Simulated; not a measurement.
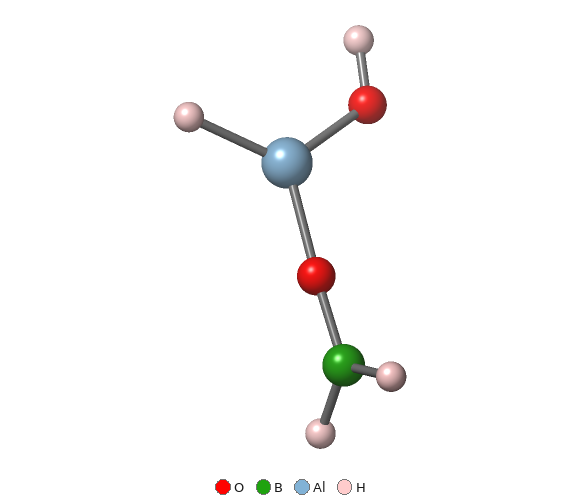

The geometry was computed by an optimisation with PBE0-D4/def2-TZVP. No frequency run is at hand to confirm it as a minimum. Level of theory: RKS PBE0-D4/def2-TZVPP.

What does the calculation give?

The species is AlBH₄O₂.
- HOMO energy (Kohn–Sham orbital): −7.90 eV
- LUMO energy (Kohn–Sham orbital): −0.40 eV
- HOMO–LUMO gap: 7.50 eV
- dispersion correction: −9.3 kJ/mol

The PBE0-D4/def2-TZVPP run behind this (8 atoms in its input) needed 1.9 s of wall time on 2 threads of Intel Xeon Platinum 8488C. The host was shared, and the program was a development build.
